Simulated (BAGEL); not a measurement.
# SiH3F (SMILES F[SiH3]): HF/3-21G (density fitting with qzvpp-jkfit)

What is the energy change on altering one bond length of SiH3F at HF/3-21G (density fitting with qzvpp-jkfit)? 

The calculation is run with BAGEL 1.2.2.

18 further runs of the same task are left out: 1 that didn't finish, 17 set aside as unsound or not needed.

### Step 1. Starting point

SiH3F has 5 atoms, charge 0, and is taken as a singlet. SMILES: `F[SiH3]`. The shape is that of a PBE0-D4/def2-TZVP optimisation.

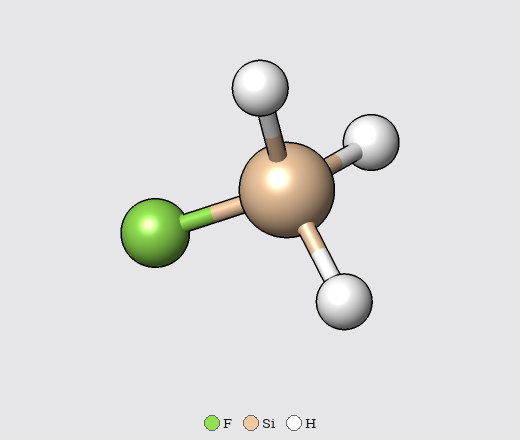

The structure, seen from a chosen angle (fluorine green, silicon light orange, hydrogen white).

### Step 2. A single-point energy at HF/3-21G (density fitting with qzvpp-jkfit)

The input, input.json:

```json
{ "bagel" : [

{
  "title" : "molecule",
  "basis" : "3-21g",
  "df_basis" : "qzvpp-jkfit",
  "angstrom" : true,
  "geometry" : [
    { "atom" : "F", "xyz" : [   -1.274600,    0.162800,    0.858000 ] },
    { "atom" : "Si", "xyz" : [    0.043300,   -0.019300,   -0.030700 ] },
    { "atom" : "H", "xyz" : [   -0.367800,   -0.192600,   -1.443700 ] },
    { "atom" : "H", "xyz" : [    0.768600,   -1.217900,    0.451600 ] },
    { "atom" : "H", "xyz" : [    0.880500,    1.193400,    0.123400 ] }
  ]
},
{ "title" : "hf" },
{ "title" : "print", "file" : "orbitals.molden", "orbitals" : true }

]}
```

Started as:

```
$ BAGEL_NUM_THREADS=1 BAGEL input.json > input.out
```

Standard output:

```text
* using 1 threads per process

  ===============================================================
  ===============================================================

  *** Geometry ***

  { "atom" : "F", "xyz" : [     -2.408645,      0.307647,      1.621385 ] },
  { "atom" : "Si", "xyz" : [      0.081825,     -0.036472,     -0.058015 ] },
  { "atom" : "H", "xyz" : [     -0.695041,     -0.363961,     -2.728198 ] },
  { "atom" : "H", "xyz" : [      1.452444,     -2.301497,      0.853400 ] },
  { "atom" : "H", "xyz" : [      1.663904,      2.255199,      0.233192 ] },

  Number of auxiliary basis functions:      259

  Since a DF basis is specified, we compute 2- and 3-index integrals:
    o Being stored without compression. Storage requirement is 0.002 GB

  Number of basis functions:       28
  Number of electrons      :       26

    * METHOD: MOLECULE                             0.05

  *** RHF ***

  === Nuclear Repulsion ===
    63.0428072243

      * DIIS with orbital gradients will be used.

  === RHF iteration (3-21g) ===
      0       -387.99158392          0.03374572           0.00
      1       -388.05083910          0.01989178           0.00
      2       -388.07251356          0.00130953           0.00
      3       -388.07275777          0.00016139           0.00
      4       -388.07276251          0.00005052           0.00
      5       -388.07276296          0.00000911           0.00
      6       -388.07276298          0.00000104           0.00
      7       -388.07276298          0.00000028           0.00
      8       -388.07276298          0.00000008           0.00
      9       -388.07276298          0.00000001           0.00
    * SCF iteration converged.

    * Permanent dipole moment:
           (   -0.597333,     0.082463,     0.402674) a.u.

    * METHOD: HF                                   0.08

    * METHOD: PRINT                                0.00

  ===============================================================
```

It took 0.26 s on 1 thread of Arm Neoverse V1, shared host.

### Step 3. The distorted shape, same level

The input, input.json:

```json
{ "bagel": [

{
  "title": "molecule",
  "basis": "3-21g",
  "df_basis": "qzvpp-jkfit",
  "angstrom": true,
  "geometry": [
    { "atom": "F", "xyz": [   -0.781271,    0.370764,    2.553632 ] },
    { "atom": "Si", "xyz": [    0.536629,    0.188664,    1.664932 ] },
    { "atom": "H", "xyz": [   -0.367800,   -0.192600,   -1.443700 ] },
    { "atom": "H", "xyz": [    1.261929,   -1.009936,    2.147232 ] },
    { "atom": "H", "xyz": [    1.373829,    1.401364,    1.819032 ] }
  ]
},
{
  "title": "hf",
  "charge": 0
},
{
  "title": "print",
  "file": "orbitals.molden",
  "orbitals": true
}

]}
```

Started as:

```
$ BAGEL_NUM_THREADS=1 BAGEL input.json > input.out
```

Standard output:

```text
* using 1 threads per process

  ===============================================================
  ===============================================================

  *** Geometry ***

  { "atom" : "F", "xyz" : [     -1.476388,      0.700642,      4.825665 ] },
  { "atom" : "Si", "xyz" : [      1.014082,      0.356523,      3.146265 ] },
  { "atom" : "H", "xyz" : [     -0.695041,     -0.363961,     -2.728198 ] },
  { "atom" : "H", "xyz" : [      2.384700,     -1.908502,      4.057680 ] },
  { "atom" : "H", "xyz" : [      2.596161,      2.648194,      3.437472 ] },

  Number of auxiliary basis functions:      259

  Since a DF basis is specified, we compute 2- and 3-index integrals:
    o Being stored without compression. Storage requirement is 0.002 GB

  Number of basis functions:       28
  Number of electrons      :       26

    * METHOD: MOLECULE                             0.05

  *** RHF ***

  === Nuclear Repulsion ===
    59.4120454618

      * DIIS with orbital gradients will be used.

  === RHF iteration (3-21g) ===
      0       -387.73714686          0.03725982           0.00
      1       -387.82991188          0.02271483           0.00
      2       -387.86861852          0.00143760           0.00
      3       -387.86902389          0.00030086           0.00
      4       -387.86904292          0.00012042           0.00
      5       -387.86904510          0.00003391           0.00
      6       -387.86904532          0.00000600           0.00
      7       -387.86904533          0.00000146           0.00
      8       -387.86904533          0.00000048           0.00
      9       -387.86904533          0.00000008           0.00
     10       -387.86904533          0.00000002           0.00
     11       -387.86904533          0.00000001           0.00
     12       -387.86904533          0.00000000           0.00
    * SCF iteration converged.

    * Permanent dipole moment:
           (   -0.823283,    -0.019268,    -0.421733) a.u.

    * METHOD: HF                                   0.09

    * METHOD: PRINT                                0.00

  ===============================================================
```

Run time: 0.28 s. Hardware: 1 thread of Arm Neoverse V1, shared host.

### Step 4. What came out

At HF/3-21G (density fitting with qzvpp-jkfit):

```
                                                          quantity          value
                                         first shape: total energy  -388.07276 Eh
                                        first shape: dipole moment         1.84 D
                                          first shape: HOMO energy      -13.26 eV
                                          first shape: LUMO energy        4.09 eV
                                        first shape: HOMO–LUMO gap       17.36 eV
                                     distorted shape: total energy  -387.86905 Eh
                                    distorted shape: dipole moment         2.35 D
                                      distorted shape: HOMO energy       -8.14 eV
                                      distorted shape: LUMO energy       -1.00 eV
                                    distorted shape: HOMO–LUMO gap        7.14 eV
energy change with the Si2–H3 bond stretched from 1.482 to 3.260 Å       5.543 eV
```

**Reading.** One bond (distorted shape) is far stretched, which a spin-restricted single reference describes badly; a broken-symmetry solution may lie lower. With the Si2–H3 bond stretched from 1.482 to 3.260 Å the energy rises by 5.54 eV (535 kJ/mol). The first shape isn't relaxed at this level, so the change isn't measured from a minimum. A restricted reference can't describe the breaking bond well at this length.
